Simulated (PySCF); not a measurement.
# C$_{3}$H$_{6}$O$_{3}$: NMR shielding calculation

- system: C$_{3}$H$_{6}$O$_{3}$
- method: GIAO PBE0/pcSseg-1 NMR shielding, non-relativistic, IEF-PCM dimethylsulfoxide (PySCF 2.14.0)

The geometry comes from this level: GFN2-xTB. Figures and captions count atoms from 1; the log counts them from 0 in places.

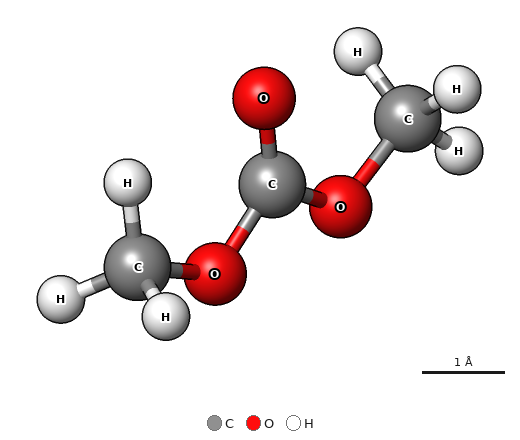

**Figure 1.** The input geometry (ball-and-stick view, seen at a tilt). Bond lengths as drawn: C–H 1.09 Å and C–O 1.20 to 1.42 Å.

The input
```
{"job": {"kind": "nmr", "xc": "PBE0", "basis": "pcSseg-1", "pop": false, "solvent": "dimethylsulfoxide"}, "charge": 0, "multiplicity": 1}
C     -2.342226     0.029005    -0.060280
O     -1.108156    -0.215101     0.604770
C      0.007761     0.007751    -0.088428
O      0.072756     0.384710    -1.223978
O      1.050770    -0.264350     0.696232
C      2.328225    -0.082987     0.098141
H     -2.816270     0.902137     0.390153
H     -2.167721     0.207305    -1.122672
H     -2.971584    -0.848793     0.080638
H      2.449807     0.947893    -0.239978
H      2.447848    -0.751004    -0.757091
H      3.053583    -0.319309     0.871997
```

The first line tells a small driver script what to run in PySCF; the rest is the geometry in Å.

Run on 1 CPU thread, shared host.

Launch command:
```bash
OMP_NUM_THREADS=1 python <driver script> task.json out
```

What the program printed
```
coarse grid: 10240 points
cycle   1  E = -342.9894187849  dE =  1.005e+00  |g| = 9.351e-01  |ddm| = 2.903e+00
cycle   2  E = -342.7868419272  dE =  2.026e-01  |g| = 1.434e+00  |ddm| = 1.167e+00
cycle   3  E = -343.1349915046  dE = -3.481e-01  |g| = 1.807e-01  |ddm| = 7.716e-01
cycle   4  E = -343.1400210877  dE = -5.030e-03  |g| = 7.025e-02  |ddm| = 1.334e-01
cycle   5  E = -343.1408312136  dE = -8.101e-04  |g| = 8.395e-03  |ddm| = 3.562e-02
cycle   6  E = -343.1408452874  dE = -1.407e-05  |g| = 2.242e-03  |ddm| = 7.079e-03
cycle   7  E = -343.1408462798  dE = -9.924e-07  |g| = 3.715e-04  |ddm| = 1.548e-03
final grid: 99480 points
cycle   8  E = -343.2080642843  dE = -1.630e-05  |g| = 1.397e-02  |ddm| = 1.845e-02
cycle   9  E = -343.2080377820  dE =  2.650e-05  |g| = 1.881e-02  |ddm| = 1.530e-02
cycle  10  E = -343.2080979716  dE = -6.019e-05  |g| = 9.806e-04  |ddm| = 8.862e-03
cycle  11  E = -343.2080981594  dE = -1.878e-07  |g| = 1.762e-04  |ddm| = 5.773e-04
cycle  12  E = -343.2080981624  dE = -3.058e-09  |g| = 1.262e-04  |ddm| = 1.598e-04
cycle  13  E = -343.2080981652  dE = -2.801e-09  |g| = 1.757e-05  |ddm| = 7.491e-05
cycle  14  E = -343.2080981653  dE = -5.468e-11  |g| = 4.315e-06  |ddm| = 1.423e-05
```

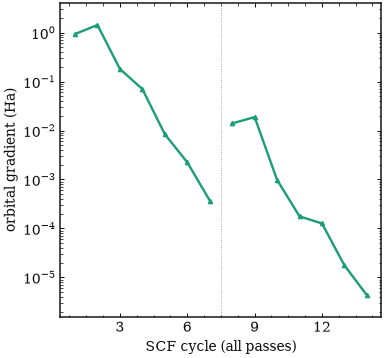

**Figure 2.** Convergence of the self-consistent field: orbital gradient against the SCF cycle. The dotted line marks the change from a coarse to the final integration grid. The first 7 cycles use a coarse grid, the final grid takes over at cycle 8, and the field converges after 14 cycles in all.

```
converged SCF energy = -343.2080981653

GIAO shielding tensors (ppm)
atom      isotropic    diamagn.    paramagn.     s11        s22        s33       span
  0 C      131.164     244.924    -113.760     97.400    110.845    185.248     87.848
  1 O      195.194     399.989    -204.795     48.406    241.512    295.664    247.258
  2 C       21.918     249.838    -227.920    -59.970     50.076     75.648    135.618
  3 O       52.598     403.463    -350.865   -101.313    -72.037    331.142    432.455
  4 O      190.171     399.523    -209.352     45.570    232.512    292.430    246.860
  5 C      129.935     244.417    -114.482    100.871    108.324    180.610     79.740
  6 H       27.791      28.068      -0.277     23.509     25.657     34.206     10.697
  7 H       26.685      29.108      -2.423     22.883     26.430     30.741      7.859
  8 H       27.729      27.849      -0.120     23.475     25.759     33.953     10.477
  9 H       27.637      28.766      -1.129     24.127     25.392     33.393      9.266
 10 H       27.683      28.672      -0.990     24.122     25.382     33.543      9.421
 11 H       27.581      27.575       0.006     23.641     25.797     33.306      9.666
```

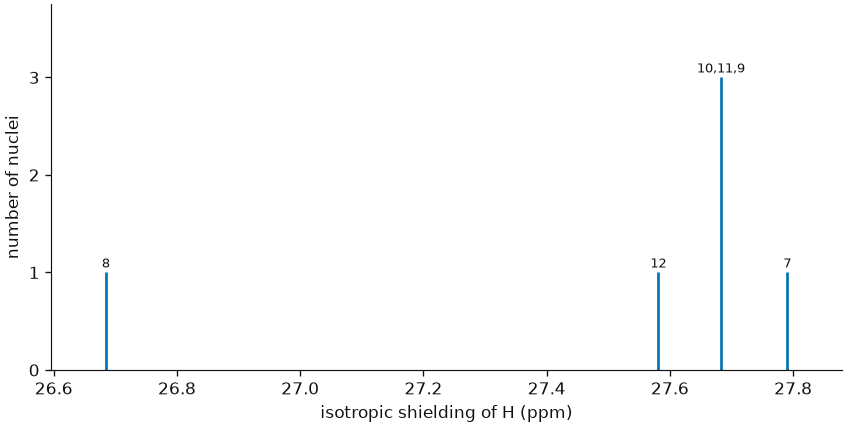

**Figure 3.** Isotropic shieldings of the hydrogen nuclei in this fixed geometry, labelled by atom number; shielding grows to the right, so chemical shift grows to the left. The least shielded is H8 (26.7 ppm), the most shielded H7 (27.8 ppm).

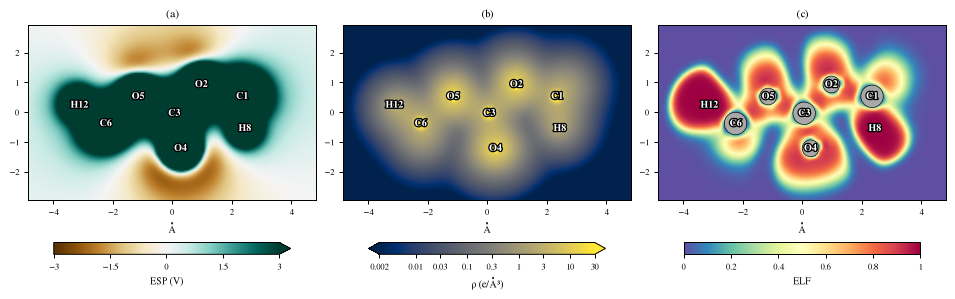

**Figure 4.** (a) molecular electrostatic potential; (b) total electron density; (c) electron localisation function on the plane of atoms O5, C6 and H12. Grey discs, where drawn, cover atomic cores. The section cuts through C, O and H sites. C–O (1.20 Å): ρ is about 3.4 e/Å³ halfway; the ELF peaks at about 0.90 between the atoms; a multiple bond by its length, whose ELF region spreads away from the axis.

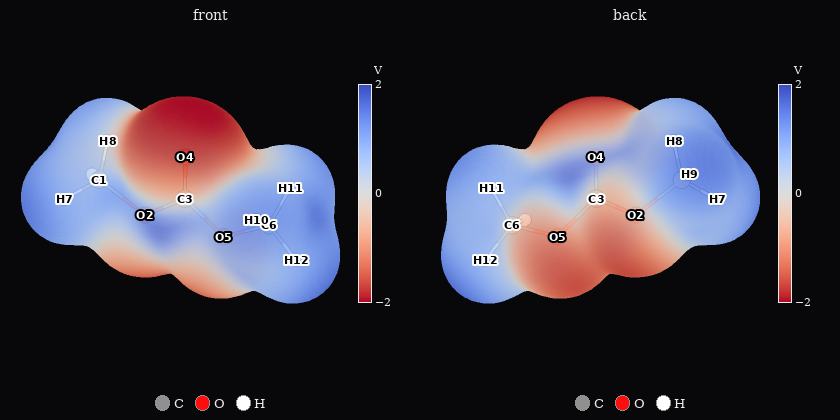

**Figure 5.** The electrostatic potential painted on the density surface at 0.004 e/bohr³, seen at a tilt and from behind; the colour scale runs from red (negative) to blue (positive).

Summary

| quantity | value |
| --- | --- |
| outcome | converged |
| total energy | −343.208098 hartree |
| HOMO | −8.74 eV |
| LUMO | 1.11 eV |
| dipole moment | 0.39 D |
| isotropic shielding, C | 21.9 to 131.2 ppm |
| isotropic shielding, O | 52.6 to 195.2 ppm |
| isotropic shielding, H | 26.7 to 27.8 ppm |
| wall time | 21 s |
| peak memory | 0.64 GiB |

Hardware used: one thread of Arm Neoverse N1. The machine was shared with other jobs.
